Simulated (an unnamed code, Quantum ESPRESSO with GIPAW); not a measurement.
# ¹⁷O NMR of amorphous Si₁₁P₂O₂₇, atom by atom

Amorphous phosphorus-doped silica of composition Si₁₁P₂O₂₇, as a cell of 40 atoms that classical molecular dynamics quenched from the melt and PBE relaxed. Each point is one O atom, with its shielding from a GIPAW calculation (PBE, Quantum ESPRESSO), turned into a shift against liquid water by a line through measured crystals, and its coupling from the field gradient by the unnamed code.

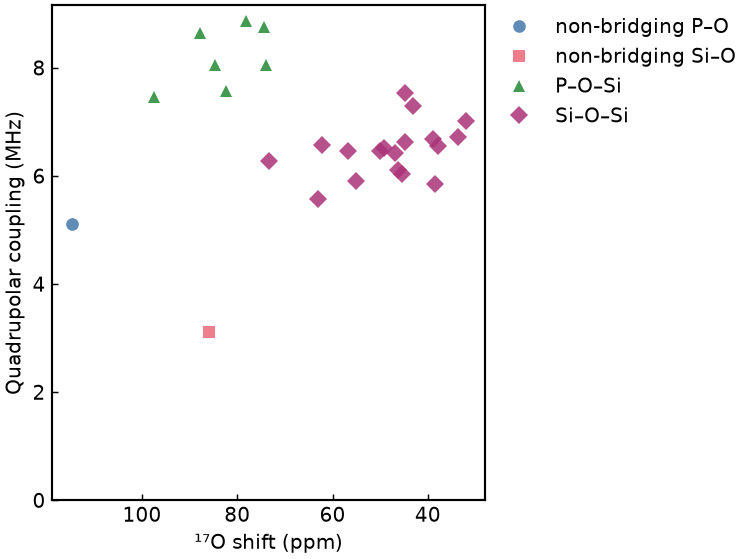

Oxygens in P–O–Si bridges average 82.7 ppm and oxygens in Si–O–Si bridges 47.9 ppm. The two don't overlap on this axis. Computed so, ¹⁷O couplings come out about 10 to 20 % above those measured in silica. The cell is small and was cooled many orders of magnitude faster than a real melt, so the shares of the kinds of atom aren't those of the real glass; how the kinds differ is what it shows.

Measured cost of this study's runs, whether or not they are used above (PBE, Si11P2O27, 40 atoms), on shared hosts:

| program | run | k-mesh | cutoff | hardware | wall time |
| --- | --- | --- | --- | --- | --- |
| unnamed code | cell relaxation | 2×2×2 | 420 eV | 4 threads of Arm Neoverse V1 | 3 min |
| unnamed code | SCF and fields at the nuclei | 2×2×2 | 420 eV | 4 threads of Arm Neoverse V1 | 22 s |

Each time is that of one step. Some steps read the files of earlier runs, which need not all be listed here.

[This study's Quantum ESPRESSO runs used a patched development version (8.0dev).]
